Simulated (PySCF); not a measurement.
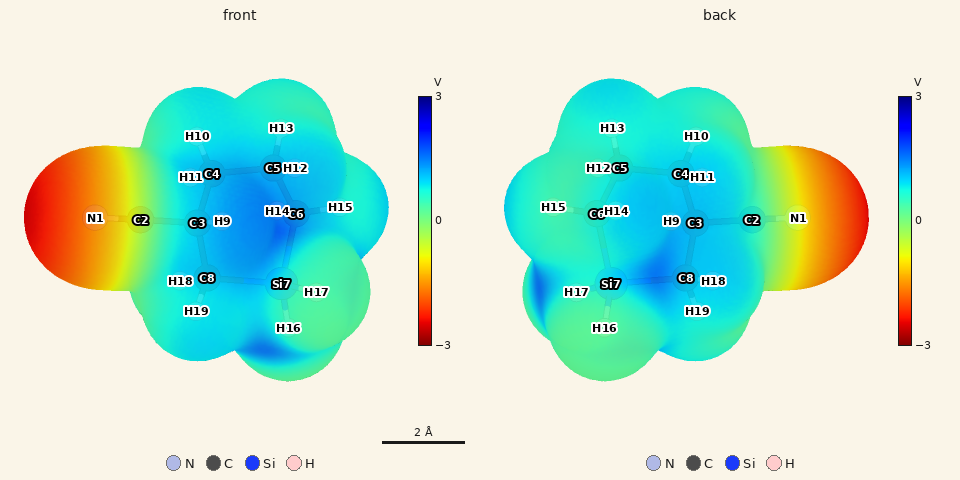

Figure 1: C6H11NSi. The molecular electrostatic potential painted on the density surface at 0.002 e/bohr³, seen from the front and from behind; the colour scale runs from red (negative) to blue (positive).

Geometry: GFN2-xTB.

The calculation used WP04/pcSseg-1, SCF density, in a water solvent model, non-relativistic (PySCF).

```yaml
atoms:
  - { symbol: N, position_ang: [3.4911, -1.2662, -0.7130] }
  - { symbol: C, position_ang: [2.5246, -0.6967, -0.4896] }
  - { symbol: C, position_ang: [1.2841, -0.0046, -0.2293] }
  - { symbol: C, position_ang: [0.6283, -0.6009, 1.0253] }
  - { symbol: C, position_ang: [-0.5539, 0.2261, 1.5258] }
  - { symbol: C, position_ang: [-1.7535, 0.1672, 0.5805] }
  - { symbol: Si, position_ang: [-1.2729, 0.7622, -1.1592] }
  - { symbol: C, position_ang: [0.3900, -0.1092, -1.4718] }
  - { symbol: H, position_ang: [1.5260, 1.0489, -0.0388] }
  - { symbol: H, position_ang: [1.3808, -0.6629, 1.8168] }
  - { symbol: H, position_ang: [0.2959, -1.6186, 0.8048] }
  - { symbol: H, position_ang: [-0.2378, 1.2648, 1.6541] }
  - { symbol: H, position_ang: [-0.8462, -0.1488, 2.5108] }
  - { symbol: H, position_ang: [-2.1177, -0.8614, 0.5382] }
  - { symbol: H, position_ang: [-2.5664, 0.7649, 0.9938] }
  - { symbol: H, position_ang: [-2.2596, 0.3731, -2.1677] }
  - { symbol: H, position_ang: [-1.0664, 2.2166, -1.1584] }
  - { symbol: H, position_ang: [0.2314, -1.1649, -1.7015] }
  - { symbol: H, position_ang: [0.9123, 0.3196, -2.3282] }
```

**Describe the electrostatic potential map.**

The most negative region (about −2.5 V) lies over N1, the most positive (about +1.6 V) over Si7 and H9. N1 is a likely acceptor of a hydrogen bond.

The WP04/pcSseg-1 NMR shielding run behind this (19 atoms in its input) needed 59 s on one thread of Intel Xeon Platinum 8259CL, with a peak memory of 1.1 GiB. The host was shared with other jobs, which can slow a run.
